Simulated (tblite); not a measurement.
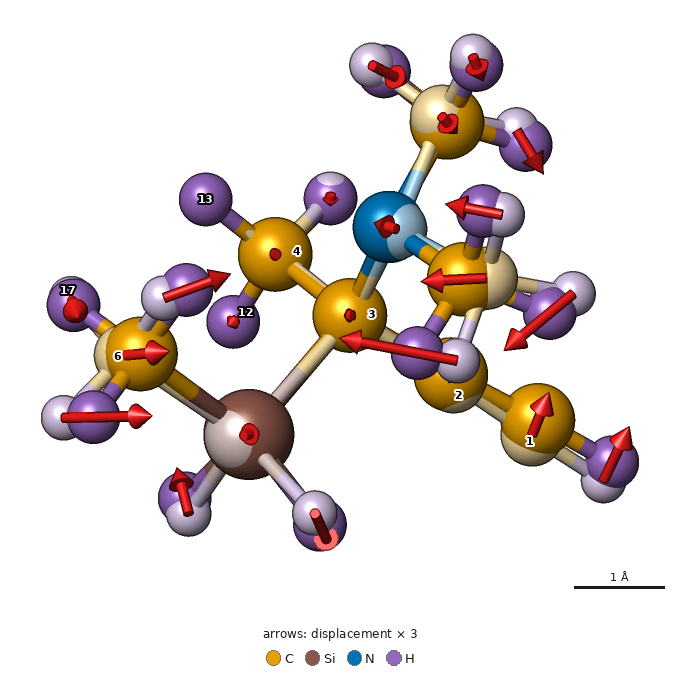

This is a relaxation of C7H15NSi. The starting structure is drawn faded, the final one solid; red arrows show the displacements, 3 times their true length. The two geometries are superimposed by the best rigid fit.

Style: ball-and-stick. Shown from a free direction.

Level of theory: GFN2-xTB geometry optimisation, gas phase in tblite 0.8.0. 

What happened in the run?

An H atom moves most after the best rigid fit: 0.45 Å. By element the largest moves are H 0.45 Å, C 0.25 Å, N 0.12 Å, Si 0.11 Å. Some distances before and after: C–Si 2.033 → 1.939 Å, C–C 1.500 → 1.453 Å, C–Si 1.850 → 1.895 Å, C–N 1.507 → 1.475 Å. Among the angles between lasting bonds that change: H–C–H 104.6° → 107.7°, N–C–H 112.9° → 110.1°, H–C–H 105.7° → 108.2°. The energy falls by 0.277 eV in 108 geometry steps. Cost: 1.8 s on 1 thread of Arm Neoverse N1 (shared host).
